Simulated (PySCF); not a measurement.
**C₃H₃F₅ (SMILES CC(F)(F)C(F)(F)F): density, localisation and related maps**

The calculation's input:

```
{"job": {"kind": "nmr", "xc": "PBE0", "basis": "pcSseg-1", "pop": false}, "charge": 0, "multiplicity": 1}
C     -1.285400    -0.278200     0.143200
C     -0.064100     0.601800    -0.005600
F     -0.160200     1.399800    -1.097400
F      0.076600     1.436700     1.053400
C      1.244800    -0.222600    -0.134900
F      1.419700    -0.995300     0.941500
F      1.183800    -1.033600    -1.195700
F      2.322900     0.540000    -0.266900
H     -1.187400    -0.885700     1.039300
H     -2.164100     0.356900     0.228000
H     -1.381100    -0.917100    -0.731000
```

Run with:

```sh
OMP_NUM_THREADS=1 python probes_run.py task.json out
```

Geometry: GFN2-xTB, NEB image 0 of 0 to 8.

These are results of PySCF, PBE0/pcSseg-1, SCF density, gas phase, non-relativistic, not measurements.

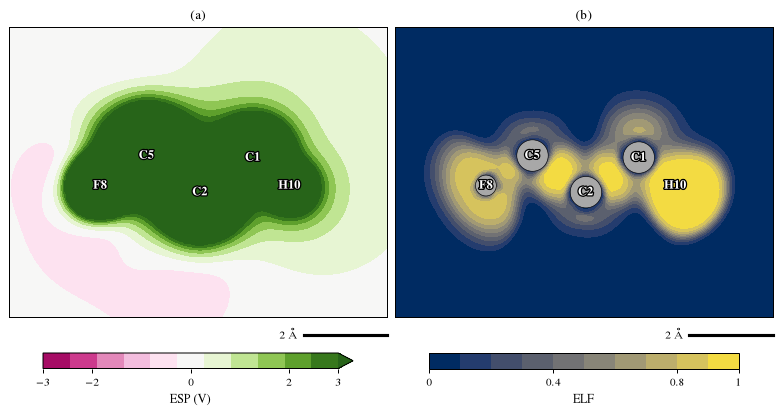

Figure 1. (a) electrostatic potential; (b) ELF on the plane of atoms C2, C1 and H10. Grey discs cover the atomic cores in the ELF map.

What does the map show?

- The section cuts through C, F and H sites.
- C–F (1.33 Å): the ELF peaks at about 0.85 between the atoms (a shared but strongly polarised pair).
- C–C (1.51 Å): the ELF peaks at about 0.95 between the atoms, as expected for a covalent bond.
- C–H (1.09 Å): the ELF climbs to about 1 towards the hydrogen, as it does in any bond to H; an ordinary covalent bond to hydrogen.
- The ELF also peaks beside F8, away from the bonds: lone-pair regions.
- In this plane, outside the dense part of the molecule, the potential is most negative (−0.5 V) near F3, which lies off the plane.

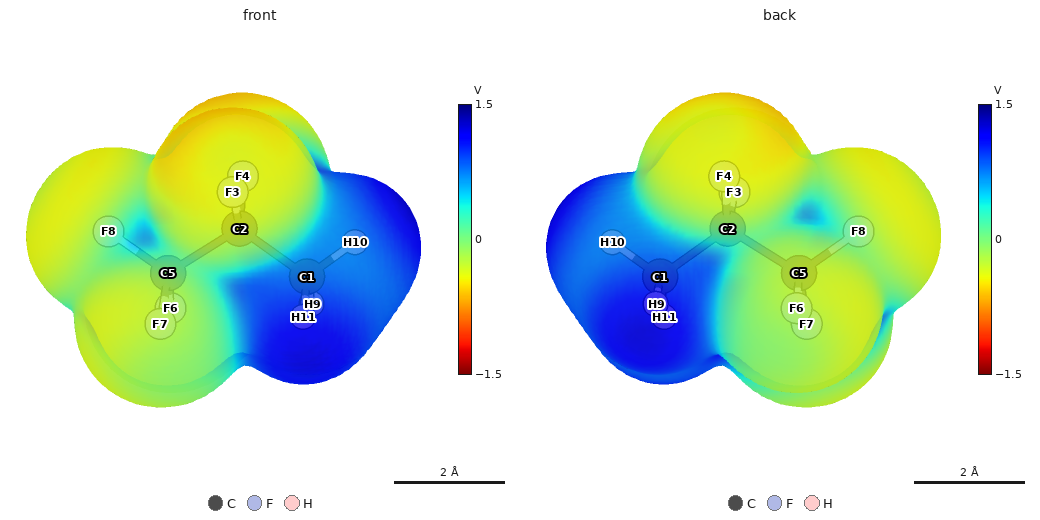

Figure 2. The electrostatic potential painted on the density surface at 0.002 e/bohr³, seen from the front and from behind; the colour scale runs from red (negative) to blue (positive).

Describe the electrostatic potential map.

The most negative region (about −0.6 V) lies over F3 and F4, the most positive (about +1.2 V) over H9, H10 and H11.

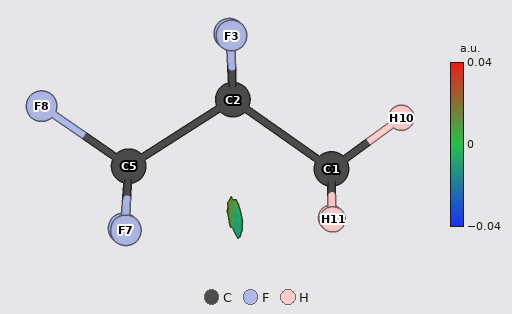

Figure 3. Non-covalent interaction (NCI) plot: the surface where the reduced density gradient is 0.5, for densities under 0.05 a.u., coloured by sign(λ₂)ρ; seen across its widest extent.

Identify the weak interactions.

Near H11, F7 and C1: mostly steric crowding (olive to red); near H9, F6 and C1: mostly steric crowding (olive to red).

Time and hardware: the PBE0/pcSseg-1 NMR shielding run behind this (11 atoms in its input) took 15 s of wall time on one thread of AMD EPYC 9R14, with a peak memory of 0.7 GiB. The host was shared with other jobs.
